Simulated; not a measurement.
Input of the run:

```
crystal:
  lattice:
    - [3.5074226747, 0.0, 0.0]
    - [0.0, 3.5074226747, 0.0]
    - [0.0, 0.0, 5.2153600193]
  atoms:
    - { symbol: Hf, position: [0.5, 0.5, 0.0] }
    - { symbol: Ge, position: [0.0, 0.0, 0.5] }
    - { symbol: Mo, position: [0.5, 0.5, 0.5] }
basis:
  ecutwfc: 420
kpoints:
  mp_grid: { grid: [14, 14, 10] }
  band_path:
    path:
      - [[0.0, 0.0, 0.0], [0.0, 0.5, 0.0], [0.5, 0.5, 0.0], [0.0, 0.0, 0.0], [0.0, 0.0, 0.5], [0.0, 0.5, 0.5], [0.5, 0.5, 0.5], [0.0, 0.0, 0.5]]
      - [[0.0, 0.5, 0.0], [0.0, 0.5, 0.5]]
      - [[0.5, 0.5, 0.0], [0.5, 0.5, 0.5]]
    npoints: 14
hamiltonian:
  xc: pbe
scf:
  occupations: { method: gaussian, width: 0.1 }
  n_extra_bands: 7
output:
  forces: true
  stress: true
  eigenvalues: true
  populations: true
  dos: { projected: true, de: 0.02, nscf_kmesh: { grid: [17, 17, 12] } }
  bader: true
  write_density: true
  write_potential: true
  elf: true
  volumetric_format: npy
```

Run as:
```bash
dft run input.yaml --threads 1 --pin off --max-ram 2560MiB --backend cpu --events-out ev --progress --plain --runs-dir out
```

What does the calculation give for the electronic structure? The path is Γ–X–M–Γ–Z–R–A–Z|X–R|M–A.

A metal: 3 bands cross the Fermi level along this path. The last band that the electron count would fill rises to 0.24 eV above the Fermi level between R and A, leaving holes there, and the next band dips to 0.77 eV below it between Γ and X, holding electrons: an overlap of 1.01 eV. At Γ the nearest levels lie 0.08 eV below and 1.46 eV above the Fermi level.

The structure is an invented one, so it need not be a known or stable phase. Spin-orbit coupling is left out, which matters for Hf.

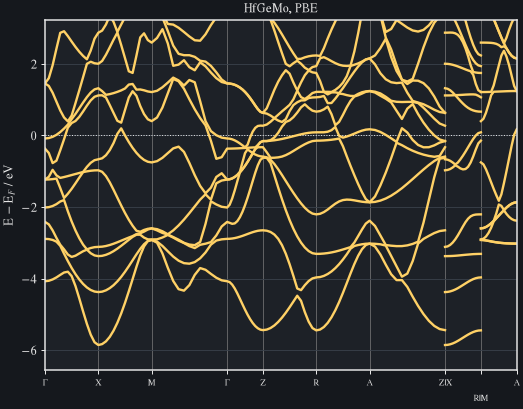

Band structure. Energies are counted from the Fermi level.

The PBE single point behind this (3 atoms in its input) took 59 s (wall time) on one thread of Intel Xeon Platinum 8488C (Sapphire Rapids), with a peak memory of 0.8 GiB. The host was shared, and the program was a development build.
